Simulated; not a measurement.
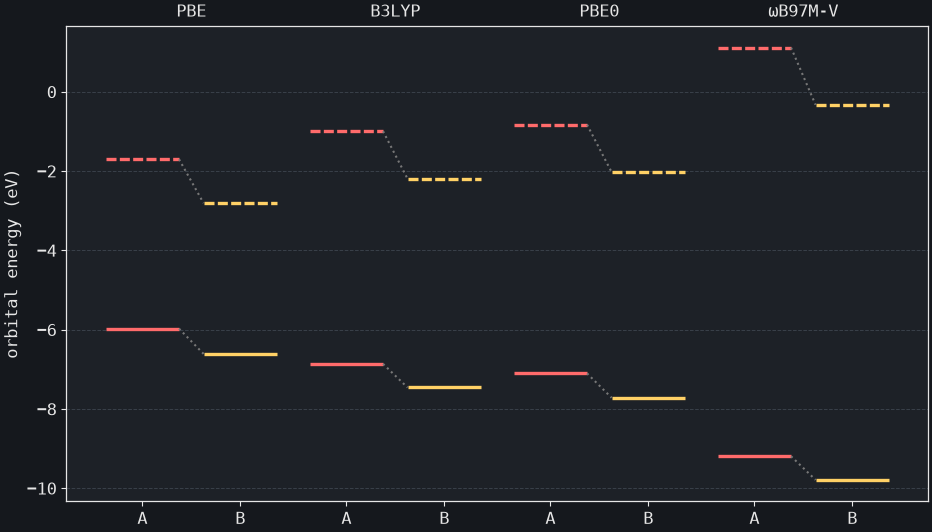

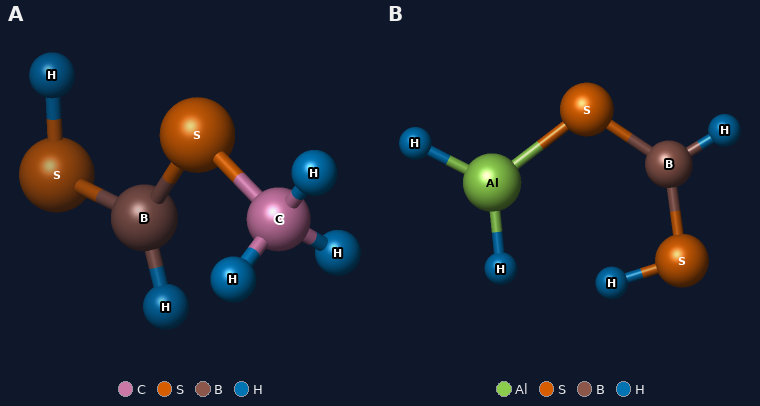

One change: A, CH₅BS₂ (SMILES CSBS), becomes B, AlBH₄S₂ (SMILES [AlH2][S]BS). CH₃ on S is replaced by AlH₂. HOMO (solid) and LUMO (dashed) computed in def2-TZVPP at PBE0-D4/def2-TZVP geometries, both minima by their frequencies, gas phase. Empty levels above zero depend strongly on the basis.

Q: What does the change do to HOMO and LUMO?

A: PBE: the HOMO falls by 0.64 eV, the LUMO falls by 1.11 eV, and the separation goes from 4.27 to 3.80 eV. B3LYP: the HOMO falls by 0.59 eV, the LUMO falls by 1.20 eV, and the separation goes from 5.87 to 5.26 eV. PBE0: the HOMO falls by 0.61 eV, the LUMO falls by 1.19 eV, and the separation goes from 6.27 to 5.69 eV. ωB97M-V: the HOMO falls by 0.59 eV, the LUMO falls by 1.44 eV, and the separation goes from 10.31 to 9.46 eV.

Q: Do the functionals agree on the effect?

A: They agree on the direction for both levels; the HOMO shift lies between −0.64 and −0.59 eV and the LUMO shift between −1.44 and −1.11 eV, while the separations themselves differ by up to 6.0 eV between functionals.

Known limits of this run: one conformer of each flexible molecule.
